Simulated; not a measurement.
Nudged elastic band, with input and output: CH6BNSi

System: CH6BNSi.
Method: RHF/STO-3G.

It belongs to a series of runs on one base structure; here: band between the two ends. Figures and captions count atoms from 1; the log counts them from 0 in places.

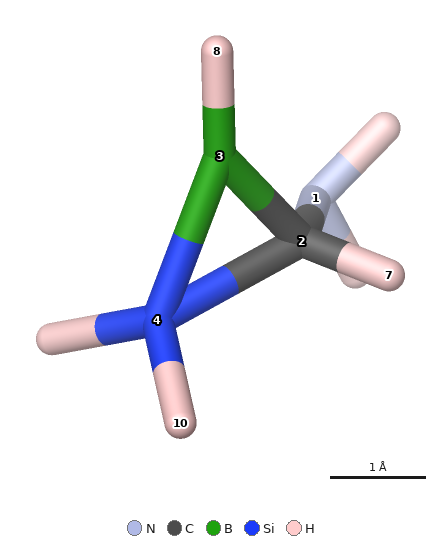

**Figure 1.** The starting structure (stick view, seen at a tilt; atoms are numbered from 1 in the order of the input).

The input
```yaml
crystal:
  periodic: [false, false, false]
  atoms:
    - { symbol: "N", position_ang: [-0.495764, 1.505429, 0.069383] }
    - { symbol: C, position_ang: [0.258723, 0.248924, 0.301375] }
    - { symbol: B, position_ang: [-0.552691, -1.032391, 0.732226] }
    - { symbol: Si, position_ang: [0.328478, -1.136003, -0.921813] }
    - { symbol: H, position_ang: [0.141866, 2.179548, -0.387784] }
    - { symbol: H, position_ang: [-0.697057, 1.932577, 0.99006] }
    - { symbol: H, position_ang: [1.186299, 0.37259, 0.860832] }
    - { symbol: H, position_ang: [-1.291379, -1.345088, 1.563062] }
    - { symbol: H, position_ang: [-0.399034, -1.03192, -2.137245] }
    - { symbol: H, position_ang: [1.603658, -1.744867, -1.067196] }
basis:
  gaussian: { orbitals: STO-3G }
hamiltonian:
  xc: hf
neb:
  order_check: false
  images: 5
  f_tol: 0.05
  max_iterations: 60
  spring: 20.0
  final_atoms:
    - { symbol: "N", position_ang: [-0.21439763, 1.63826523, 0.48876681] }
    - { symbol: C, position_ang: [0.318467, 0.25535133, 0.40372208] }
    - { symbol: B, position_ang: [-0.47712665, -1.01789234, 0.82401702] }
    - { symbol: Si, position_ang: [0.29032917, -1.07857981, -0.8918676] }
    - { symbol: H, position_ang: [0.3125081, 2.22357513, -0.18308464] }
    - { symbol: H, position_ang: [-1.17853129, 1.63730417, 0.11611827] }
    - { symbol: H, position_ang: [1.30763245, 0.2232092, 0.85918976] }
    - { symbol: H, position_ang: [-1.27394016, -1.32132076, 1.60309832] }
    - { symbol: H, position_ang: [-0.56425661, -0.97845016, -2.02339621] }
    - { symbol: H, position_ang: [1.56241461, -1.63266298, -1.19366381] }
  initial_path:
    images:
      - { positions_ang: [[-0.495764, 1.505429, 0.069383], [0.258723, 0.248924, 0.301375], [-0.552691, -1.032391, 0.732226], [0.328478, -1.136003, -0.921813], [0.141866, 2.179548, -0.387784], [-0.697057, 1.932577, 0.99006], [1.186299, 0.37259, 0.860832], [-1.291379, -1.345088, 1.563062], [-0.399034, -1.03192, -2.137245], [1.603658, -1.744867, -1.067196]] }
      - { positions_ang: [[-0.41967995, 1.48679048, 0.09294182], [0.30948525, 0.25426107, 0.33500019], [-0.56220887, -0.9943987, 0.74387806], [0.39708886, -1.03228034, -0.94843943], [0.10316349, 2.09958623, -0.50918411], [-0.79990542, 1.8624305, 0.9513932], [1.24474857, 0.3719026, 0.91437104], [-1.27959937, -1.37662303, 1.54819428], [-0.45166505, -0.91044654, -2.09212778], [1.54167148, -1.81242328, -1.03312727]] }
      - { positions_ang: [[-0.3435959, 1.46815197, 0.11650064], [0.36024749, 0.25959814, 0.36862538], [-0.57172674, -0.95640639, 0.75553012], [0.46569973, -0.92855769, -0.97506586], [0.06446098, 2.01962447, -0.63058422], [-0.90275383, 1.792284, 0.91272641], [1.30319815, 0.3712152, 0.96791007], [-1.26781975, -1.40815805, 1.53332657], [-0.5042961, -0.78897309, -2.04701056], [1.47968496, -1.87997955, -0.99905854]] }
      - { positions_ang: [[-0.26751184, 1.44951345, 0.14005946], [0.41100974, 0.26493521, 0.40225057], [-0.5812446, -0.91841409, 0.76718217], [0.53431059, -0.82483503, -1.00169229], [0.02575847, 1.9396627, -0.75198432], [-1.00560225, 1.72213749, 0.87405961], [1.36164772, 0.3705278, 1.02144911], [-1.25604012, -1.43969308, 1.51845885], [-0.55692715, -0.66749963, -2.00189334], [1.41769844, -1.94753583, -0.96498982]] }
      - { positions_ang: [[-0.24980711, 1.51243071, 0.25629524], [0.38016216, 0.26174058, 0.40274107], [-0.54653862, -0.95157351, 0.78612712], [0.45298345, -0.90941662, -0.96508406], [0.12134168, 2.03430018, -0.5623511], [-1.06324526, 1.69385972, 0.6214125], [1.34364263, 0.3214216, 0.96736266], [-1.2620068, -1.40023564, 1.54667201], [-0.5593703, -0.77114981, -2.00906096], [1.46593716, -1.84257822, -1.04121448]] }
      - { positions_ang: [[-0.23210237, 1.57534797, 0.37253102], [0.34931458, 0.25854596, 0.40323158], [-0.51183263, -0.98473292, 0.80507207], [0.37165631, -0.99399822, -0.92847583], [0.21692489, 2.12893765, -0.37271787], [-1.12088827, 1.66558194, 0.36876538], [1.32563754, 0.2723154, 0.91327621], [-1.26797348, -1.3607782, 1.57488516], [-0.56181346, -0.87479999, -2.01622859], [1.51417588, -1.7376206, -1.11743915]] }
      - { positions_ang: [[-0.21439763, 1.63826523, 0.48876681], [0.318467, 0.25535133, 0.40372208], [-0.47712665, -1.01789234, 0.82401702], [0.29032917, -1.07857981, -0.8918676], [0.3125081, 2.22357513, -0.18308464], [-1.17853129, 1.63730417, 0.11611827], [1.30763245, 0.2232092, 0.85918976], [-1.27394016, -1.32132076, 1.60309832], [-0.56425661, -0.97845016, -2.02339621], [1.56241461, -1.63266298, -1.19366381]] }
```

Launch command:
```bash
dft run input.yaml --threads 1 --pin off --max-ram 2048MiB --backend cpu --events-out ev --progress --plain --runs-dir out
```

What the program printed
```
Engine: dft, aarch64-unknown-linux-gnu
Functional definition: HF
  exchange = exact_x
  correlation = 0
425 factors; integrals over basis functions are off by at most 1.3e-5 eV
mean field evaluation 1: about -11005.8048 eV, gradient 1.7e1 eV
mean field evaluation 2: about -11005.9106 eV, gradient 1.7e1 eV
mean field evaluation 4: about -11007.0910 eV, gradient 1.2e0 eV
mean field evaluation 8: about -11007.0996 eV, gradient 1.3e-2 eV
mean field -11007.09959749 eV, -404.5034493276 hartree, gradient 4.9e-5 eV, S^2 0.000000; 0 other end points of the search recorded, 0 dependent functions left out
the calculation of the forces begins
reference -11007.09959749 eV, -404.5034493276 hartree; 19, 19 occupied and 11, 11 virtual orbitals, 425 factors
425 factors; integrals over basis functions are off by at most 2.8e-5 eV
mean field evaluation 16: about -11007.0032 eV, gradient 7.8e-2 eV
mean field -11007.00278129 eV, -404.4998913980 hartree, gradient 3.9e-5 eV, S^2 0.000000; 0 other end points of the search recorded, 0 dependent functions left out
[... from here on the field's lines of each further geometry are left out, up to the last ...]
NEB iter   1: max|band force component| = 1.150e1 eV/Å  barrier→ = 2.5176 eV  barrier← = 2.4207 eV  Δτ_max = 0.1992 Å  (205 SCF iters)
NEB iter   2: max|band force component| = 1.332e0 eV/Å  barrier→ = 0.7185 eV  barrier← = 0.6217 eV  Δτ_max = 0.1999 Å  (161 SCF iters)
NEB iter   3: max|band force component| = 1.870e0 eV/Å  barrier→ = 0.4491 eV  barrier← = 0.3523 eV  Δτ_max = 0.0914 Å  (156 SCF iters)
NEB iter   4: max|band force component| = 5.100e-1 eV/Å  barrier→ = 0.3873 eV  barrier← = 0.2905 eV  Δτ_max = 0.0548 Å  (135 SCF iters)
NEB iter   5: max|band force component| = 7.018e-1 eV/Å  barrier→ = 0.4029 eV  barrier← = 0.3061 eV  CI = image 2  Δτ_max = 0.1905 Å  (130 SCF iters)
NEB iter   6: max|band force component| = 8.646e-1 eV/Å  barrier→ = 0.4985 eV  barrier← = 0.4017 eV  CI = image 2  Δτ_max = 0.0977 Å  (145 SCF iters)
NEB iter   7: max|band force component| = 3.261e-1 eV/Å  barrier→ = 0.4768 eV  barrier← = 0.3800 eV  CI = image 2  Δτ_max = 0.0340 Å  (135 SCF iters)
NEB iter   8: max|band force component| = 1.064e-1 eV/Å  barrier→ = 0.4700 eV  barrier← = 0.3732 eV  CI = image 2  Δτ_max = 0.1071 Å  (129 SCF iters)
NEB iter   9: max|band force component| = 2.199e-1 eV/Å  barrier→ = 0.4611 eV  barrier← = 0.3643 eV  CI = image 2  Δτ_max = 0.0425 Å  (144 SCF iters)
NEB iter  10: max|band force component| = 1.659e-1 eV/Å  barrier→ = 0.4587 eV  barrier← = 0.3619 eV  CI = image 2  Δτ_max = 0.0537 Å  (132 SCF iters)
NEB iter  11: max|band force component| = 6.583e-2 eV/Å  barrier→ = 0.4562 eV  barrier← = 0.3594 eV  CI = image 2  Δτ_max = 0.0367 Å  (131 SCF iters)
NEB iter  12: max|band force component| = 7.664e-2 eV/Å  barrier→ = 0.4548 eV  barrier← = 0.3580 eV  CI = image 2  Δτ_max = 0.0183 Å  (130 SCF iters)
NEB iter  13: max|band force component| = 3.542e-2 eV/Å  barrier→ = 0.4542 eV  barrier← = 0.3574 eV  CI = image 2  Δτ_max = 0.0366 Å  (132 SCF iters)
NEB iter  14: max|band force component| = 1.321e-1 eV/Å  barrier→ = 0.4533 eV  barrier← = 0.3565 eV  CI = image 2  Δτ_max = 0.0733 Å  (25 SCF iters)
NEB iter  15: max|band force component| = 5.006e-2 eV/Å  barrier→ = 0.4527 eV  barrier← = 0.3559 eV  CI = image 2  Δτ_max = 0.0421 Å  (125 SCF iters)
the calculation of the forces begins
reference -11006.99529607 eV, -404.4996163214 hartree; 19, 19 occupied and 11, 11 virtual orbitals, 425 factors
425 factors; integrals over basis functions are off by at most 1.9e-5 eV
mean field -11006.64702089 eV, -404.4868174444 hartree, gradient 2.4e-5 eV, S^2 0.000000; 1 other end points of the search recorded, 0 dependent functions left out
the calculation of the forces begins
reference -11006.64702089 eV, -404.4868174444 hartree; 19, 19 occupied and 11, 11 virtual orbitals, 425 factors
NEB iter  16: max|band force component| = 2.663e-2 eV/Å  barrier→ = 0.4526 eV  barrier← = 0.3558 eV  CI = image 2  Δτ_max = 0.0000 Å  (374 SCF iters)
```

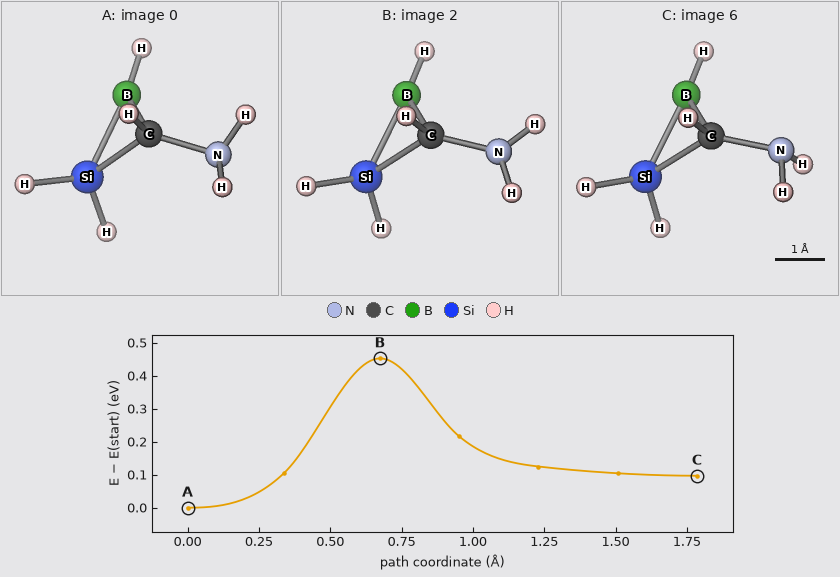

**Figure 2.** Images of the last band (counted from 0; ball-and-stick, seen at a tilt) above the energy along the path; the line is a cubic interpolation that uses the forces. The highest image is number 2, 0.453 eV above the start and 0.356 eV above the end (the climbing image); the end lies 0.097 eV above the start. The path is 1.79 Å long. The band converged in 16 iterations.

```
Total energy: -11006.64702089 eV, -404.4868174444 hartree
Atom 0 at    -0.245250     1.578949     0.254563 Å, force     0.010335    -0.018726     0.001652 eV/Å
Atom 1 at     0.320977     0.255032     0.325451 Å, force    -0.004589     0.001437     0.006019 eV/Å
Atom 2 at    -0.503757    -1.000953     0.760999 Å, force    -0.003947     0.000185    -0.002431 eV/Å
Atom 3 at     0.334773    -1.138091    -0.910731 Å, force    -0.001883    -0.004083     0.002153 eV/Å
Atom 4 at     0.100518     2.263354    -0.405372 Å, force    -0.006311     0.007722     0.004121 eV/Å
Atom 5 at    -1.044102     1.841776     0.815809 Å, force    -0.000813     0.010388    -0.004389 eV/Å
Atom 6 at     1.292743     0.216156     0.830482 Å, force     0.002317     0.000849    -0.007575 eV/Å
Atom 7 at    -1.323388    -1.254040     1.534303 Å, force     0.000876    -0.000191     0.000957 eV/Å
Atom 8 at    -0.464112    -1.096554    -2.085151 Å, force     0.002016    -0.000216    -0.000954 eV/Å
Atom 9 at     1.614697    -1.716830    -1.117452 Å, force     0.001999     0.002634     0.000447 eV/Å
Dipole moment:     0.020258    -0.094260    -0.103912 e Å
this run last wrote the band of iteration 16 to [file]; this run last wrote the band within `neb.f_tol` of iteration 13 to [file]
```

The last band as extended XYZ (Å, eV, eV/Å)
```
10
Properties=species:S:1:pos:R:3:forces:R:3 image=0 energy=-11007.09960
N    -0.4958    1.5054    0.0694    0.0019   0.0050  -0.0010
C     0.2587    0.2489    0.3014   -0.0026   0.0053   0.0024
B    -0.5527   -1.0324    0.7322    0.0010   0.0001   0.0041
Si    0.3285   -1.1360   -0.9218    0.0051  -0.0030  -0.0045
H     0.1419    2.1795   -0.3878   -0.0012  -0.0042   0.0031
H    -0.6971    1.9326    0.9901   -0.0013  -0.0016  -0.0029
H     1.1863    0.3726    0.8608   -0.0013  -0.0031  -0.0014
H    -1.2914   -1.3451    1.5631    0.0006   0.0012  -0.0033
H    -0.3990   -1.0319   -2.1372   -0.0007   0.0006   0.0053
H     1.6037   -1.7449   -1.0672   -0.0014  -0.0004  -0.0018
10
Properties=species:S:1:pos:R:3:forces:R:3 image=1 energy=-11006.99522
N    -0.4125    1.5119    0.0803   -0.5560  -0.2268  -0.5842
C     0.3080    0.2522    0.3086   -0.0505  -0.0166  -0.0799
B    -0.5173   -1.0085    0.7512   -0.0263  -0.0405  -0.0174
Si    0.3371   -1.1459   -0.9120    0.0125  -0.0125   0.0095
H     0.1770    2.2577   -0.3055    0.2250  -0.0110   0.3063
H    -0.9103    1.8632    0.9059    0.4176   0.0752   0.2772
H     1.2638    0.2972    0.8370   -0.0979   0.2825   0.0306
H    -1.3204   -1.2634    1.5404    0.0221  -0.0233   0.0358
H    -0.4551   -1.0816   -2.0899    0.0410   0.0276  -0.0064
H     1.6130   -1.7339   -1.1130    0.0125  -0.0546   0.0285
10
Properties=species:S:1:pos:R:3:forces:R:3 image=2 energy=-11006.64702
N    -0.2452    1.5789    0.2546    0.0103  -0.0187   0.0017
C     0.3210    0.2550    0.3255   -0.0046   0.0014   0.0060
B    -0.5038   -1.0010    0.7610   -0.0039   0.0002  -0.0024
Si    0.3348   -1.1381   -0.9107   -0.0019  -0.0041   0.0022
H     0.1005    2.2634   -0.4054   -0.0063   0.0077   0.0041
H    -1.0441    1.8418    0.8158   -0.0008   0.0104  -0.0044
H     1.2927    0.2162    0.8305    0.0023   0.0008  -0.0076
H    -1.3234   -1.2540    1.5343    0.0009  -0.0002   0.0010
H    -0.4641   -1.0966   -2.0852    0.0020  -0.0002  -0.0010
H     1.6147   -1.7168   -1.1175    0.0020   0.0026   0.0004
10
Properties=species:S:1:pos:R:3:forces:R:3 image=3 energy=-11006.88365
N    -0.1240    1.6658    0.4039    0.4435   0.2728   0.5357
C     0.3214    0.2658    0.3379   -0.0190   0.0512   0.0240
B    -0.4988   -0.9843    0.7720    0.0209   0.0419   0.0415
Si    0.3274   -1.1230   -0.9069   -0.0254   0.0625   0.0092
H     0.0341    2.1984   -0.4588   -0.2158  -0.2162  -0.1617
H    -1.0959    1.7813    0.7062   -0.1611  -0.1951  -0.3690
H     1.3031    0.1853    0.8124    0.0338  -0.1332  -0.0476
H    -1.3243   -1.2477    1.5354   -0.0252   0.0238  -0.0183
H    -0.4718   -1.0992   -2.0814   -0.0265   0.0204  -0.0032
H     1.6120   -1.6936   -1.1177   -0.0253   0.0719  -0.0105
10
Properties=species:S:1:pos:R:3:forces:R:3 image=4 energy=-11006.97477
N    -0.1202    1.6679    0.4681    0.0039  -0.0074   0.0280
C     0.3447    0.2621    0.3799   -0.0006   0.0037   0.0145
B    -0.4874   -0.9815    0.7990    0.0102   0.0102   0.0080
Si    0.3081   -1.0973   -0.8967   -0.0027   0.0112   0.0085
H     0.1085    2.1570   -0.4139    0.0231  -0.0163   0.0147
H    -1.1509    1.6814    0.5147   -0.0233  -0.0384  -0.0797
H     1.3400    0.1796    0.8178    0.0185  -0.0033   0.0000
H    -1.3400   -1.2293    1.5375    0.0007   0.0052   0.0059
H    -0.5085   -1.0332   -2.0584   -0.0201   0.0181   0.0127
H     1.5890   -1.6580   -1.1450   -0.0097   0.0170  -0.0126
10
Properties=species:S:1:pos:R:3:forces:R:3 image=5 energy=-11006.99530
N    -0.1654    1.6499    0.4882   -0.0075  -0.0047   0.0009
C     0.3377    0.2575    0.3959   -0.0023   0.0019   0.0037
B    -0.4797   -0.9981    0.8134    0.0009  -0.0035   0.0021
Si    0.2985   -1.0866   -0.8938   -0.0011  -0.0001   0.0037
H     0.2228    2.1904   -0.3043    0.0200   0.0066   0.0200
H    -1.1837    1.6433    0.3161   -0.0053  -0.0067  -0.0368
H     1.3337    0.2010    0.8349    0.0011   0.0046  -0.0002
H    -1.3171   -1.2638    1.5631    0.0073  -0.0054   0.0083
H    -0.5389   -1.0021   -2.0393   -0.0090   0.0038   0.0050
H     1.5752   -1.6426   -1.1714   -0.0040   0.0035  -0.0067
10
Properties=species:S:1:pos:R:3:forces:R:3 image=6 energy=-11007.00278
N    -0.2144    1.6383    0.4888   -0.0017  -0.0008   0.0074
C     0.3185    0.2554    0.4037    0.0006  -0.0024  -0.0076
B    -0.4771   -1.0179    0.8240    0.0006   0.0033   0.0045
Si    0.2903   -1.0786   -0.8919    0.0039   0.0080  -0.0024
H     0.3125    2.2236   -0.1831    0.0029  -0.0009  -0.0026
H    -1.1785    1.6373    0.1161   -0.0023  -0.0002  -0.0012
H     1.3076    0.2232    0.8592   -0.0016  -0.0006   0.0010
H    -1.2739   -1.3213    1.6031   -0.0011  -0.0012  -0.0006
H    -0.5643   -0.9785   -2.0234   -0.0006  -0.0025   0.0017
H     1.5624   -1.6327   -1.1937   -0.0007  -0.0027  -0.0001
```

Summary

- outcome: converged
- highest image above the start: 0.453 eV
- highest image above the end: 0.356 eV
- hardware: 1 thread of Arm Neoverse V1, 24 GiB of memory available, shared host
- wall time: 39 s
- peak memory: 0.08 GiB

Notes

Whether the highest image is a saddle point, and of what order, was not checked.
